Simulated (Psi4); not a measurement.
**HSE06/def2-SVP run of CrCl2O2 (SMILES [O]=[Cr](=[O])([Cl])[Cl])**

Aim: the energy change on altering one bond length of CrCl2O2 at HSE06/def2-SVP, from 2 runs. 

The results are computed with Psi4 1.11.

5 further runs of the same task are left out: 4 that didn't finish, 1 set aside as unsound or not needed.

### Step 1. The structure to begin with

CrCl2O2 has 5 atoms, charge 0, and is taken as a singlet. As SMILES, `[O]=[Cr](=[O])([Cl])[Cl]`. The shape is that of a PBE0-D4/def2-TZVP optimisation.

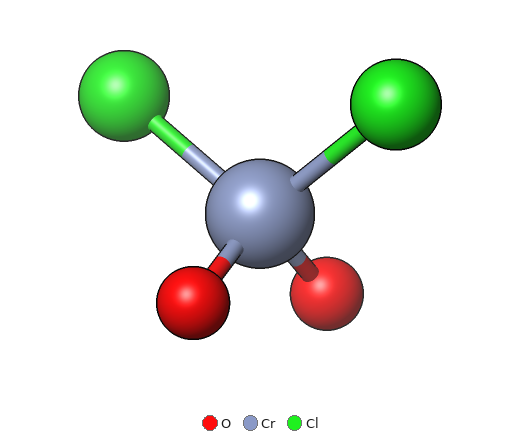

The structure, seen from a chosen angle (oxygen red, chromium light blue, chlorine green).

### Step 2. Energy and forces at HSE06/def2-SVP

calc.inp reads:

```
memory 2.2 GB

molecule geom {
  0 1
  O
  Cr 1 1.536163
  O 2 1.536175 1 108.96934
  Cl 2 2.104385 1 109.28103 3 119.35059
  Cl 2 2.104392 1 109.28086 3 -119.35028
  symmetry c1
  no_reorient
  no_com
}

set {
  basis def2-SVP
  puream true
  e_convergence 1e-09
  d_convergence 1e-08
  scf_type pk
  dft_radial_points 99
  dft_spherical_points 590
}

e, wfn = gradient('hse06', return_wfn=True)
print_variables()
```

Started as:

```console
$ psi4 -n 1 calc.inp calc.out
```

calc.out:

```text
[...]
  Running in c1 symmetry.
[...]
  Nuclear repulsion =  491.551570682728482
[...]
  Multiplicity = 1
[...]
  Nalpha       = 37
  Nbeta        = 37
[...]
    Number of basis functions: 95
[...]
   @RKS iter   1: -2111.13082907398439    2.63551e+00   3.05360e-02 ADIIS/DIIS
[...]
   @RKS iter  18: -2114.23291839995545    0.00000e+00   7.96797e-09 DIIS
[...]
    Orbital Energies [Eh]
    ---------------------
    Doubly Occupied:
       1A   -216.265148     2A   -101.708047     3A   -101.707995
       4A    -25.083430     5A    -21.344550     6A    -21.343034
       7A    -21.342983     8A    -19.298752     9A    -19.298746
      10A     -9.553426    11A     -9.553399    12A     -7.289781
      13A     -7.289774    14A     -7.285248    15A     -7.285243
      16A     -7.283602    17A     -7.283591    18A     -3.119392
      19A     -2.060816    20A     -2.051546    21A     -2.038484
      22A     -0.989119    23A     -0.976592    24A     -0.852183
      25A     -0.845957    26A     -0.497582    27A     -0.490837
      28A     -0.470853    29A     -0.459899    30A     -0.450959
      31A     -0.421587    32A     -0.404162    33A     -0.383516
      34A     -0.379881    35A     -0.347843    36A     -0.344864
[...]
  @RKS Final Energy: -2114.23291839995545
   => Energetics <=
    Nuclear Repulsion Energy =            491.5515706827284816
    One-Electron Energy =               -3889.1606861313589434
    Two-Electron Energy =                1376.2922017473867982
    DFT Exchange-Correlation Energy =     -92.9160046987119443
    Empirical Dispersion Energy =           0.0000000000000000
    VV10 Nonlocal Energy =                  0.0000000000000000
    Total Energy =                      -2114.2329183999554516
[...]
 Multipole Moments:
 ------------------------------------------------------------------------------------
     Multipole            Electronic (a.u.)      Nuclear  (a.u.)        Total (a.u.)
 ------------------------------------------------------------------------------------
 L = 1.  Multiply by 2.5417464519 to convert [e a0] to [Debye]
 Dipole X            :          0.0000166           -0.0000044            0.0000122
 Dipole Y            :          0.3907277           -0.1732036            0.2175241
 Dipole Z            :          0.2788245           -0.1236034            0.1552210
 Magnitude           :                                                    0.2672270
[...]
  -Total Gradient:
     Atom            X                  Y                   Z
    ------   -----------------  -----------------  -----------------
       1       -0.000000133477     0.000217644986    -0.010623299785
       2        0.000002122902     0.011498588253     0.008193322334
       3       -0.000000135795    -0.009987494390     0.003663622214
       4       -0.002304005404    -0.000829117674    -0.000591495990
       5        0.002302147706    -0.000828176314    -0.000590822170
[...]
```

Wall time 42 s (1 thread of Intel Xeon Platinum 8488C (Sapphire Rapids), shared host); peak memory 1 GiB.

### Step 3. The distorted shape: the energy at HSE06/def2-SVP

run.py reads:

```python
import numpy as np
from ase.calculators.psi4 import Psi4
from ase import Atoms

a = Atoms(['O', 'Cr', 'O', 'Cl', 'Cl'], positions=[
    [0.301690, -0.323635, 1.690922],
    [0.005790, -0.352455, 0.183802],
    [0.865580, -1.442885, -0.473128],
    [-2.029050, -0.797105, -0.116448],
    [0.564460, 1.795340, -0.781470],
])
calc = Psi4(atoms=a, method='hse06', basis='def2-SVP', memory='2200MB', num_threads=1, charge=0, multiplicity=1, label='psi4-calc', reference='rks')
calc.psi4.set_options({'puream': True, 'e_convergence': 1e-09, 'd_convergence': 1e-08, 'scf_type': 'pk', 'dft_radial_points': 99, 'dft_spherical_points': 590})
a.calc = calc

print(f'energy: {a.get_potential_energy():.6f} eV')
```

Started as:

```console
$ python run.py
```

psi4-calc.dat:

```text
[...]
  Running in c1 symmetry.
[...]
  Nuclear repulsion =  470.913786066602768
[...]
  Multiplicity = 1
[...]
  Nalpha       = 37
  Nbeta        = 37
[...]
    Number of basis functions: 95
[...]
   @RKS iter   1: -2109.20207874121252    4.33622e+00   3.71040e-02 ADIIS/DIIS
[...]
   @RKS iter  21: -2114.21370889639547   -4.54747e-12   9.28727e-09 DIIS
[...]
    Orbital Energies [Eh]
    ---------------------
    Doubly Occupied:
       1A   -216.283457     2A   -101.721163     3A   -101.684532
       4A    -25.099001     5A    -21.360445     6A    -21.359086
       7A    -21.358742     8A    -19.314055     9A    -19.314053
      10A     -9.566421    11A     -9.525728    12A     -7.302686
      13A     -7.298475    14A     -7.296478    15A     -7.263446
      16A     -7.257282    17A     -7.255963    18A     -3.130975
      19A     -2.073628    20A     -2.062663    21A     -2.046656
      22A     -1.002286    23A     -0.989969    24A     -0.860761
      25A     -0.808258    26A     -0.509098    27A     -0.501871
      28A     -0.477172    29A     -0.464289    30A     -0.456703
      31A     -0.423323    32A     -0.389757    33A     -0.379884
      34A     -0.376510    35A     -0.358326    36A     -0.324863
[...]
  @RKS Final Energy: -2114.21370889639547
   => Energetics <=
    Nuclear Repulsion Energy =            470.9137860666027677
    One-Electron Energy =               -3847.7312872625266209
    Two-Electron Energy =                1355.4648812084576548
    DFT Exchange-Correlation Energy =     -92.8610889089294034
    Empirical Dispersion Energy =           0.0000000000000000
    VV10 Nonlocal Energy =                  0.0000000000000000
    Total Energy =                      -2114.2137088963954739
[...]
 Multipole Moments:
 ------------------------------------------------------------------------------------
     Multipole            Electronic (a.u.)      Nuclear  (a.u.)        Total (a.u.)
 ------------------------------------------------------------------------------------
 L = 1.  Multiply by 2.5417464519 to convert [e a0] to [Debye]
 Dipole X            :         -0.4961905            0.1629053           -0.3332852
 Dipole Y            :         -0.2491783           -0.0300049           -0.2791832
 Dipole Z            :         -0.0003831            0.0579559            0.0575728
 Magnitude           :                                                    0.4385623
[...]
```

The script printed:

```text
energy: -57530.685371 eV
```

Wall time 35 s (1 thread of Intel Xeon Platinum 8488C (Sapphire Rapids), shared host); peak memory 1 GiB.

### Step 4. Results

At HSE06/def2-SVP:

```
                                                           quantity           value
                                          first shape: total energy  -2114.23292 Eh
                                         first shape: dipole moment          0.68 D
                                           first shape: HOMO energy        -9.32 eV
                                           first shape: LUMO energy        -5.54 eV
                                         first shape: HOMO–LUMO gap         3.78 eV
                              first shape: largest force on an atom      0.726 eV/Å
                                      distorted shape: total energy  -2114.21371 Eh
                                     distorted shape: dipole moment          1.11 D
                                       distorted shape: HOMO energy        -8.80 eV
                                       distorted shape: LUMO energy        -5.97 eV
                                     distorted shape: HOMO–LUMO gap         2.83 eV
energy change with the Cr2–Cl5 bond stretched from 2.104 to 2.420 Å        0.523 eV
```

With the Cr2–Cl5 bond stretched from 2.104 to 2.420 Å the energy rises by 0.52 eV (12.1 kcal/mol). The first shape isn't relaxed at this level, so the change isn't measured from a minimum. The largest force (first shape) is 0.73 eV/Å: the shape isn't a stationary point for this species at this level.
